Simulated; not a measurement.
Run report: LaPb3, single-point calculation

The run: single-point calculation of LaPb3 (Pm-3m, 4 atoms in the cell). Method and program: DFT, r2SCAN, plane waves, PAW, Ueff = 30 eV on La g.

The structure was built on a prototype by a generator; it need not be a known phase.

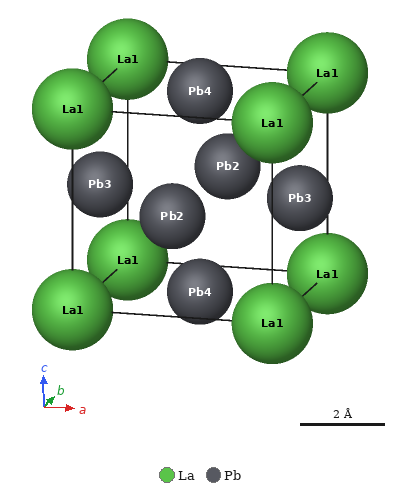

Fig. 1: The structure (spheres-only view of the cell of the calculation, set on other vectors, seen slightly off an axis; atoms are numbered from 1 in the order of the input). An atom can appear more than once, as a periodic image.

**Input**
```yaml
crystal:
  lattice:
    - [4.9485070518, 0.0, 0.0]
    - [0.0, 6.9982457861, 0.0]
    - [0.0, 3.4991228931, 3.4991228931]
  atoms:
    - { symbol: La, position: [0.0, 0.0, 0.0] }
    - { symbol: Pb, position: [0.5, 0.0, 0.5] }
    - { symbol: Pb, position: [0.0, 0.5, 0.0] }
    - { symbol: Pb, position: [0.5, 0.5, 0.5] }
basis:
  ecutwfc: 500
kpoints:
  mp_grid: { grid: [7, 5, 10] }
hamiltonian:
  xc: r2scan
  hubbard: { sites: [{ species: La, l: g, u_eff: 30.0 }] }
scf:
  occupations: { method: gaussian, width: 0.1 }
  max_iter: 75
output:
  forces: true
  eigenvalues: true
  stress: true
```

Machine: 4 threads of Arm Neoverse V1, 24 GiB of memory available, shared host.

Launched with:
```bash
dft run input.yaml --threads 4 --pin off --max-ram 10240MiB --backend cpu --events-out ev --progress --plain --runs-dir out
```

**Log**
```
Error: YAML parse error: error: line 17 column 12: hamiltonian.hubbard: unknown variant `g`, expected one of `s`, `p`, `d`, `f`
  --> <input>:17:12
   |
15 | hamiltonian:
16 |   xc: r2scan
17 |   hubbard: { sites: [{ species: La, l: g, u_eff: 30.0 }] }
   |            ^ hamiltonian.hubbard: unknown variant `g`, expected one of `s`, `p`, `d`, `f`
18 | scf:
19 |   occupations: { method: gaussian, width: 0.1 }
   |
```

**Outcome**

```tsv
quantity	value
outcome	refused by the program
space group (tolerance 0.01 Å)	Pm-3m (221)
```

**What went wrong**

This input holds a deliberate fault: a U on a shell that isn't there (`hamiltonian.hubbard`). The program refused the input: “YAML parse error: error: line 17 column 12: hamiltonian.hubbard: unknown variant `g`, expected one of `s`, `p`, `d`, `f` --> <input>:17:12 | 15 | hamiltonian: 16 | xc: r2scan 17 | hubbard: { sites: [{ species: La, l: g, u_eff: 30.0 }] } | ^ hamiltonian.hubbard: unknown variant `g`, expected one of `s`, `p`, `d`, `f` …”

Time and hardware: the run behind this (4 atoms in its input) lasted 0.02 s of wall time on 4 threads of Arm Neoverse V1. The machine was shared, and the program was a development build.
